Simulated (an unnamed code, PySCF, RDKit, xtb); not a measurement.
# Which structure has the formula CH2AlCuFI?, part 2 of 2

Only the formula CH2AlCuFI is given. Aim: find the structure of lowest free energy at 298.15 K, then its properties.

xtb, the unnamed code and PySCF; isolated molecules. The steps go on from the part before.

### 12 c973a at CCSD(T)/def2-SVP

File input.yaml:

```yaml
crystal:
  periodic: [false, false, false]
  atoms:
    - {symbol: C, position_ang: [1.033384, -1.133666, -0.767592]}
    - {symbol: Al, position_ang: [0.407677, -2.470279, 0.538710]}
    - {symbol: Cu, position_ang: [-0.367398, -4.569914, 0.066666]}
    - {symbol: F, position_ang: [0.476251, -1.894290, 2.116003]}
    - {symbol: I, position_ang: [-1.019608, -0.501147, -1.230149]}
    - {symbol: H, position_ang: [1.453220, -1.454446, -1.729820]}
    - {symbol: H, position_ang: [1.541890, -0.230998, -0.401762]}
basis:
  gaussian: {orbitals: def2-SVP}
correlation: {method: ccsd_t, frozen_orbitals: {Al: 5, Cu: 5, F: 1, I: 4, H: 0, C: 1}}
```

On the command line:

```bash
$ dft run input.yaml --threads 2 --pin off --max-ram 4350MiB --events-out events.jsonl --progress --plain --runs-dir runs
```

Standard output (excerpt; [...] marks lines left out):

```text
Warning: RAYON_NUM_THREADS=2 ignored (pool sized by the plan → 2); use --threads N
Functional definition: HF
  name "HF"
[...]
1217 factors; integrals over basis functions are off by at most 8.2e-4 eV
[...]
mean field -63011.62518575 eV, -2315.6345147628 hartree, gradient 2.6e-6 eV, S^2 0.000000; 0 other end points of the search recorded, 0 dependent functions left out
16 core orbitals not correlated, not the lowest: weight in the atoms' cores, before any rotation towards them, 1.000 or more for the frozen orbitals, at most 0.000 for the correlated occupied ones
reference -63011.62518575 eV, -2315.6345147628 hartree; 26, 26 occupied and 71, 71 virtual orbitals, 1217 factors
second order -24.30108292 eV of doubles, -0.00000000 eV of singles
cycle   1  -22.69769927 eV  change     1.6e0 eV  update   1.8e-1
[...]
cycle  14  -23.86376335 eV  change    6.3e-6 eV  update   4.6e-5
perturbative correction -0.86887195 eV, -0.0319304553 hartree
Total energy: -63036.35782106 eV, -2316.5434223459 hartree
```

Run time: 34 s. Hardware: 2 threads of Arm Neoverse V1, shared host; peak memory 0.65 GiB.

### 13 The ranking

Energies in kcal/mol from c978a; G adds the thermal terms to the CCSD(T)/def2-SVP + MP2/def2-TZVPP - MP2/def2-SVP energy. The columns left of the relaxed level are at the tight-binding geometries.

```
label                     SMILES     spin  GFN2-xTB  HF/STO-3G  r2SCAN-D4/def2-SVP  PBE0-D3(BJ)/def2-SVP  HF/def2-SVP  MP2/def2-SVP  CCSD(T)/def2-SVP + MP2/def2-TZVPP - MP2/def2-SVP     G  share at equilibrium     T1
c978a  [F][Al]1([I])[CH2][Cu]1 ‡  singlet       0.0        0.0                 0.0                   0.0          0.0           0.0                                               0.0   0.0               100.0 %  0.024
c973a  [F][Al]1([Cu])[CH2][I]1 ‡  singlet      18.1       43.5                35.7                  31.8         32.2          36.7                                              28.9  29.2               < 0.1 %  0.019
```

‡ marks the bonded skeleton alone, with all bonds drawn single: no Lewis structure was assigned that passes a check against the bond lengths.

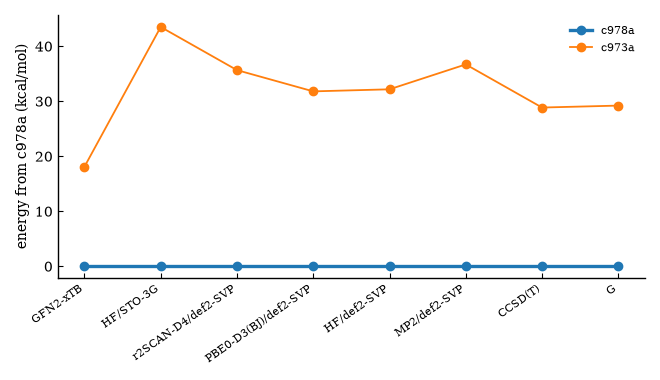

The finalists at each level, measured from c978a.

Lowest found: c978a, `[F][Al]1([I])[CH2][Cu]1` ‡, a singlet of point group C1. Bond lengths: C1–Al2 1.895 Å, C1–Cu3 1.906 Å, Al2–F4 1.670 Å, Al2–I5 2.481 Å, C1–H6 1.102 Å, C1–H7 1.101 Å. Angles: C1–Al2–F4 123.0°, C1–Al2–I5 122.1°, F4–Al2–I5 114.8°, Al2–C1–Cu3 94.0°, Al2–C1–H6 117.0°, Al2–C1–H7 118.3°, Cu3–C1–H6 104.6°, Cu3–C1–H7 107.2°, H6–C1–H7 112.4°.

```xyz
7

C    -0.2935   -1.6426    1.7704
Al    0.5911   -0.8704    0.2825
Cu    1.3256   -2.0985    2.6669
F     0.9754   -1.7323   -1.0954
I     1.4084    1.4722    0.3057
H    -0.8078   -0.9538    2.4595
H    -0.8542   -2.5778    1.6163
```

‡ marks the bonded skeleton alone, with all bonds drawn single: no Lewis structure was assigned that passes a check against the bond lengths.

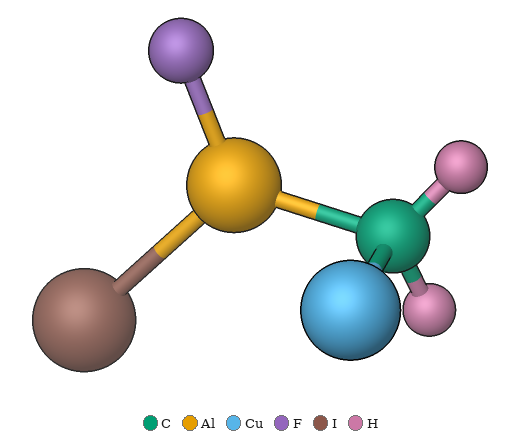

The lowest structure found, seen from a chosen angle (carbon teal, aluminium amber, copper blue, fluorine purple, iodine brown, hydrogen pink).

### 14 Density, orbitals and dipole (PBE0/def2-TZVPD)

File input.yaml:

```yaml
crystal:
  periodic: [false, false, false]
  atoms:
    - symbol: C
      position_ang: [-0.293474, -1.642609, 1.770409]
    - symbol: Al
      position_ang: [0.591112, -0.870384, 0.282527]
    - symbol: Cu
      position_ang: [1.325551, -2.098478, 2.666877]
    - symbol: F
      position_ang: [0.975351, -1.732314, -1.095412]
    - symbol: I
      position_ang: [1.408394, 1.472152, 0.305718]
    - symbol: H
      position_ang: [-0.807846, -0.953850, 2.459530]
    - symbol: H
      position_ang: [-0.854229, -2.577834, 1.616300]
basis:
  gaussian:
    orbitals: def2-TZVPD
hamiltonian:
  xc: pbe0
output: {forces: true, orbitals: {seedname: orbitals}}
```

On the command line:

```bash
$ dft run input.yaml --threads 2 --pin off --max-ram 4350MiB --events-out events.jsonl --progress --plain --runs-dir runs
```

Standard output (excerpt; [...] marks lines left out):

```text
Warning: RAYON_NUM_THREADS=2 ignored (pool sized by the plan → 2); use --threads N
[... 2 set-up lines as earlier in the session ...]
[...]
1774 factors; their error is unknown
[...]
mean field -63117.77375883 eV, -2319.5354028735 hartree, gradient 6.4e-5 eV, S^2 0.000000; 0 other end points of the search recorded, 0 dependent functions left out
[...]
reference -63117.77380596 eV, -2319.5354046053 hartree; 42, 42 occupied and 203, 203 virtual orbitals, 1774 factors
[...]
Atom 2 at     1.325551    -2.098478     2.666877 Å, force     0.048956    -0.051163     0.089534 eV/Å
Atom 3 at     0.975351    -1.732314    -1.095412 Å, force    -0.118620     0.234990     0.393683 eV/Å
Atom 4 at     1.408394     1.472152     0.305718 Å, force     0.004487     0.003061    -0.014917 eV/Å
Atom 5 at    -0.807846    -0.953850     2.459530 Å, force     0.153096    -0.202607    -0.186574 eV/Å
Atom 6 at    -0.854229    -2.577834     1.616300 Å, force     0.173444     0.258435     0.071627 eV/Å
Dipole moment:     0.126466    -0.395995     0.807008 e Å
```

It took 17 s on 2 threads of Arm Neoverse V1, shared host; peak memory 0.96 GiB.

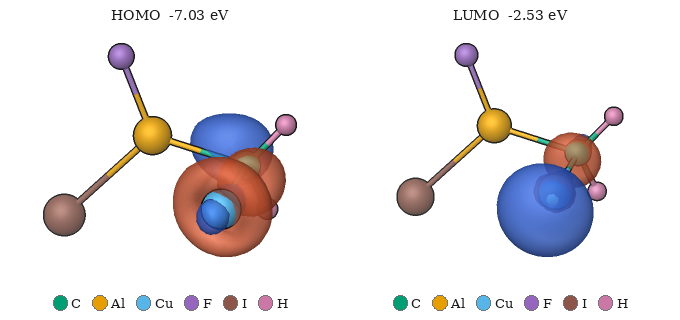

Frontier orbitals of this run, surfaces at ±0.2 Å^-3/2.

### 15 Frequencies after a tight-binding relaxation (GFN2-xTB)

File start.xyz:

```xyz
7
c978a
C     -0.293474    -1.642609     1.770409
Al     0.591112    -0.870384     0.282527
Cu     1.325551    -2.098478     2.666877
F      0.975351    -1.732314    -1.095412
I      1.408394     1.472152     0.305718
H     -0.807846    -0.953850     2.459530
H     -0.854229    -2.577834     1.616300
```

On the command line:

```bash
$ xtb start.xyz --gfn 2 --ohess tight
```

Standard output (excerpt; [...] marks lines left out):

```text
[...]
         ::                     SUMMARY                     ::
         :::::::::::::::::::::::::::::::::::::::::::::::::::::
         :: total energy             -16.775343207409 Eh    ::
         :: gradient norm              0.000088605506 Eh/a0 ::
         :: HOMO-LUMO gap              2.992671741247 eV    ::
         ::.................................................::
         :: SCC energy               -16.856427115396 Eh    ::
         :: -> isotropic ES            0.055032742895 Eh    ::
         :: -> anisotropic ES          0.001432716602 Eh    ::
         :: -> anisotropic XC         -0.011031210256 Eh    ::
         :: -> dispersion             -0.005140073398 Eh    ::
         :: repulsion energy           0.081083907987 Eh    ::
         :: add. restraining           0.000000000000 Eh    ::
         :: total charge               0.000000000000 e     ::
         :::::::::::::::::::::::::::::::::::::::::::::::::::::
[...]
          | TOTAL ENERGY              -16.775343207413 Eh   |
          | TOTAL ENTHALPY            -16.738834655613 Eh   |
          | TOTAL FREE ENERGY         -16.782652584164 Eh   |
          | GRADIENT NORM               0.000088596060 Eh/α |
[...]
```

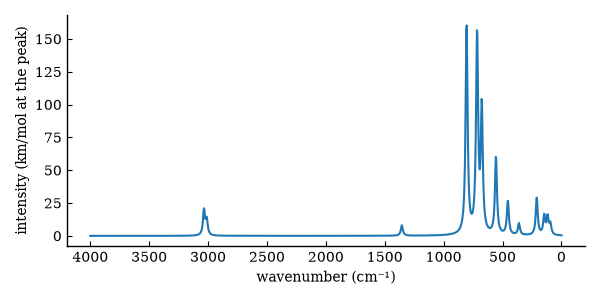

Harmonic infrared spectrum, unscaled, lines broadened by 10 cm⁻¹.

### 16 Electronic excitations (TD-PBE0/def2-SVPD)

An in-house driver calls PySCF's response routines at TD-PBE0/def2-SVPD; it has no typed input.

Standard output:

```text
coarse grid: 37248 points
cycle   1  E = -2265.5626557635  dE =  2.170e+01  |g| = 8.851e+00  |ddm| = 1.224e+01
cycle   2  E = -1804.4489867904  dE =  4.611e+02  |g| = 1.594e+01  |ddm| = 7.013e+01
cycle   3  E = -2313.3680703394  dE = -5.089e+02  |g| = 5.130e+00  |ddm| = 6.832e+01
cycle   4  E = -2278.7409072190  dE =  3.463e+01  |g| = 6.912e+00  |ddm| = 2.179e+01
cycle   5  E = -2316.8068556997  dE = -3.807e+01  |g| = 2.863e+00  |ddm| = 2.095e+01
cycle   6  E = -2318.1396557717  dE = -1.333e+00  |g| = 1.947e+00  |ddm| = 5.268e+00
cycle   7  E = -2318.7457307648  dE = -6.061e-01  |g| = 1.037e+00  |ddm| = 2.955e+00
cycle   8  E = -2318.9702094497  dE = -2.245e-01  |g| = 6.579e-01  |ddm| = 1.428e+00
cycle   9  E = -2319.0385518018  dE = -6.834e-02  |g| = 2.051e-01  |ddm| = 8.586e-01
cycle  10  E = -2319.0444126751  dE = -5.861e-03  |g| = 1.863e-01  |ddm| = 2.737e-01
cycle  11  E = -2319.0490420990  dE = -4.629e-03  |g| = 7.802e-02  |ddm| = 1.322e-01
cycle  12  E = -2319.0500687924  dE = -1.027e-03  |g| = 1.200e-02  |ddm| = 9.743e-02
cycle  13  E = -2319.0501019976  dE = -3.321e-05  |g| = 2.931e-03  |ddm| = 1.693e-02
cycle  14  E = -2319.0501047150  dE = -2.717e-06  |g| = 8.650e-04  |ddm| = 5.295e-03
final grid: 72528 points
cycle  15  E = -2319.0502133164  dE =  1.615e-07  |g| = 1.414e-03  |ddm| = 3.214e-03
cycle  16  E = -2319.0502122303  dE =  1.086e-06  |g| = 2.926e-03  |ddm| = 4.347e-03
cycle  17  E = -2319.0502137088  dE = -1.479e-06  |g| = 4.777e-04  |ddm| = 3.029e-03
cycle  18  E = -2319.0502137536  dE = -4.475e-08  |g| = 4.177e-05  |ddm| = 5.580e-04
cycle  19  E = -2319.0502137541  dE = -4.866e-10  |g| = 1.364e-05  |ddm| = 6.828e-05
converged SCF energy = -2319.0502137541

Static polarisability (au): isotropic 100.986, principal 81.939 94.343 126.675

Singlet excitations
state   eV       nm        f      main configurations
  1   3.2258    384.4   0.07900   H->L 0.89
  2   3.6181    342.7   0.00470   H-3->L 0.70, H-1->L 0.12, H-7->L 0.10
  3   3.8249    324.2   0.00173   H-4->L 0.87
  4   3.8593    321.3   0.00025   H-5->L 0.82, H-6->L 0.11
  5   3.8805    319.5   0.00179   H-6->L 0.77, H-5->L 0.13
  6   4.2459    292.0   0.00355   H-1->L 0.83, H-3->L 0.09
  7   4.4487    278.7   0.01335   H-2->L 0.83
  8   4.9135    252.3   0.06971   H->L+1 0.60, H-7->L 0.22

Triplet excitations (Tamm-Dancoff, eV): 2.4413 3.2392 3.4971
```

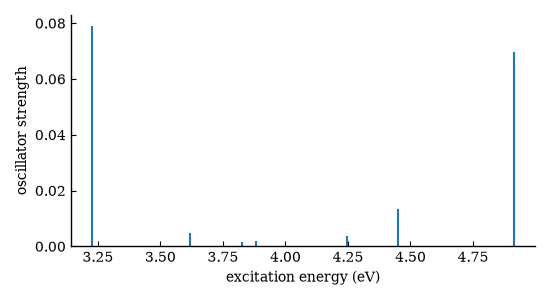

Vertical excitations as sticks.

The roots found:

```
excited state  energy (eV)  strength
            1        3.226    0.0790
            2        3.618    0.0047
            3        3.825    0.0017
            4        3.859    0.0003
            5        3.881    0.0018
            6        4.246    0.0036
            7        4.449    0.0134
            8        4.913    0.0697
```

### 17 The cation at the same geometry (PBE0/def2-TZVPD)

Edit input.yaml of step 14 so:

```diff
@@ -1 +1,4 @@
+basis:
+  gaussian:
+    orbitals: def2-TZVPD
 crystal:
@@ -17,7 +20,7 @@
       position_ang: [-0.854229, -2.577834, 1.616300]
-basis:
-  gaussian:
-    orbitals: def2-TZVPD
+total_charge: 1
+magnetization:
+  spin_polarized: true
+  initial_magnetization: 1
 hamiltonian:
-  xc: pbe0
-output: {forces: true, orbitals: {seedname: orbitals}}
+  xc: {name: PBE0}
```

On the command line:

```bash
$ dft run input.yaml --threads 2 --pin off --max-ram 4350MiB --events-out events.jsonl --progress --plain --runs-dir runs
```

Standard output (excerpt; [...] marks lines left out):

```text
Warning: RAYON_NUM_THREADS=2 ignored (pool sized by the plan → 2); use --threads N
[... 2 set-up lines as earlier in the session ...]
[...]
1774 factors; their error is unknown
[...]
mean field -63108.96804996 eV, -2319.2117990410 hartree, gradient 4.8e-6 eV, S^2 0.762848; 6 other end points of the search recorded, 0 dependent functions left out
reference -63108.96809550 eV, -2319.2118007147 hartree; 42, 41 occupied and 203, 204 virtual orbitals, 1774 factors
Total energy: -63108.96809550 eV, -2319.2118007147 hartree
```

Wall time 57 s (2 threads of Arm Neoverse V1, shared host); peak memory 1.3 GiB.

Difference from the parent: 8.81 eV.

### 18 The anion at the same geometry (PBE0/def2-TZVPD)

File input.yaml:

```yaml
crystal:
  periodic: [false, false, false]
  atoms:
    - {symbol: C, position_ang: [-0.293474, -1.642609, 1.770409]}
    - {symbol: Al, position_ang: [0.591112, -0.870384, 0.282527]}
    - {symbol: Cu, position_ang: [1.325551, -2.098478, 2.666877]}
    - {symbol: F, position_ang: [0.975351, -1.732314, -1.095412]}
    - {symbol: I, position_ang: [1.408394, 1.472152, 0.305718]}
    - {symbol: H, position_ang: [-0.807846, -0.953850, 2.459530]}
    - {symbol: H, position_ang: [-0.854229, -2.577834, 1.616300]}
basis:
  gaussian:
    orbitals: def2-TZVPD
total_charge: -1
magnetization:
  spin_polarized: true
  initial_magnetization: 1
hamiltonian:
  xc: pbe0
scf:
  lower_state_search: off
```

On the command line:

```bash
$ dft run input.yaml --threads 2 --pin off --max-ram 4350MiB --events-out events.jsonl --progress --plain --runs-dir runs
```

Standard output (excerpt; [...] marks lines left out):

```text
Warning: RAYON_NUM_THREADS=2 ignored (pool sized by the plan → 2); use --threads N
[... 2 set-up lines as earlier in the session ...]
[...]
1774 factors; their error is unknown
[...]
mean field -63118.86828293 eV, -2319.5756258920 hartree, gradient 6.1e-6 eV, S^2 0.755251; 0 other end points of the search recorded, 0 dependent functions left out
reference -63118.86833225 eV, -2319.5756277048 hartree; 43, 42 occupied and 202, 203 virtual orbitals, 1774 factors
Total energy: -63118.86833225 eV, -2319.5756277048 hartree
Checks for a lower state left out: stability, starts, cluster_reference, orbital_swaps, neighbouring_geometries, increment
```

It took 17 s on 2 threads of Arm Neoverse V1, shared host; peak memory 1.1 GiB.

Parent less the species with the added electron: 1.09 eV.

### 19 The triplet at the same geometry (PBE0/def2-TZVPD)

Edit input.yaml of step 18 so:

```diff
@@ -11,11 +11,4 @@
 basis:
-  gaussian:
-    orbitals: def2-TZVPD
-total_charge: -1
-magnetization:
-  spin_polarized: true
-  initial_magnetization: 1
-hamiltonian:
-  xc: pbe0
-scf:
-  lower_state_search: off
+  gaussian: {orbitals: def2-TZVPD}
+magnetization: {spin_polarized: true, initial_magnetization: 2}
+hamiltonian: {xc: pbe0}
```

On the command line:

```bash
$ dft run input.yaml --threads 2 --pin off --max-ram 4350MiB --events-out events.jsonl --progress --plain --runs-dir runs
```

Standard output (excerpt; [...] marks lines left out):

```text
Warning: RAYON_NUM_THREADS=2 ignored (pool sized by the plan → 2); use --threads N
[... 2 set-up lines as earlier in the session ...]
[...]
1774 factors; their error is unknown
[...]
mean field -63115.31037386 eV, -2319.4448751454 hartree, gradient 6.7e-6 eV, S^2 2.004539; 6 other end points of the search recorded, 0 dependent functions left out
reference -63115.31042149 eV, -2319.4448768959 hartree; 43, 41 occupied and 202, 204 virtual orbitals, 1774 factors
Total energy: -63115.31042149 eV, -2319.4448768959 hartree
```

Run time: 61 s. Hardware: 2 threads of Arm Neoverse V1, shared host; peak memory 1.3 GiB.

It lies 2.46 eV above the singlet.

### 20 Summary of results

This closing draws on all 2 parts.

| quantity | value |
| --- | --- |
| lowest structure found | [F][Al]1([I])[CH2][Cu]1 ‡, singlet, C1 |
| next finalist | [F][Al]1([Cu])[CH2][I]1 ‡, singlet, 29.2 kcal/mol higher in G |
| share at equilibrium, among the finalists | 100.0 % |
| funnel | 36 starts, 27 minima at GFN2-xTB, 7 screening runs, 2 rescued, 3 relaxed, 2 ranked |
| harmonic wavenumbers, lowest and highest (PBE0-D3(BJ)/def2-SVP) | 32 and 3186 cm⁻¹ |
| rotational constants, same geometry | 0.07656, 0.01918, 0.01642 cm⁻¹ |
| dipole moment (PBE0/def2-TZVPD) | 4.36 D |
| HOMO energy (PBE0/def2-TZVPD) | -7.03 eV |
| LUMO energy (PBE0/def2-TZVPD) | -2.53 eV |
| HOMO–LUMO gap (PBE0/def2-TZVPD) | 4.49 eV |
| lowest excitation (TD-PBE0/def2-SVPD) | 3.23 eV (f = 0.079) |
| lowest triplet excitation, same level, Tamm-Dancoff | 2.44 eV |
| vertical ionisation energy | 8.81 eV |
| vertical electron affinity | 1.09 eV |
| vertical triplet less singlet | +2.46 eV |

The search ends on `[F][Al]1([I])[CH2][Cu]1` ‡. The margin of 29.2 kcal/mol over the next finalist is beyond the usual error of the last level; it says nothing of structures that weren't ranked. GFN2-xTB, HF/STO-3G, r2SCAN-D4/def2-SVP, PBE0-D3(BJ)/def2-SVP, HF/def2-SVP and MP2/def2-SVP already put its bonding pattern lowest among the structures in one piece. A large T1 diagnostic among the finalists warns that one reference determinant may not suffice. It concerns: the winner. Spin-orbit coupling, which matters for elements this heavy, is left out. The search is not exhaustive (a finite list of starts, one conformer a finalist), so a lower isomer can't be ruled out. Patterns outside the rules of the enumeration were met only by chance.

‡ marks the bonded skeleton alone, with all bonds drawn single: no Lewis structure was assigned that passes a check against the bond lengths.
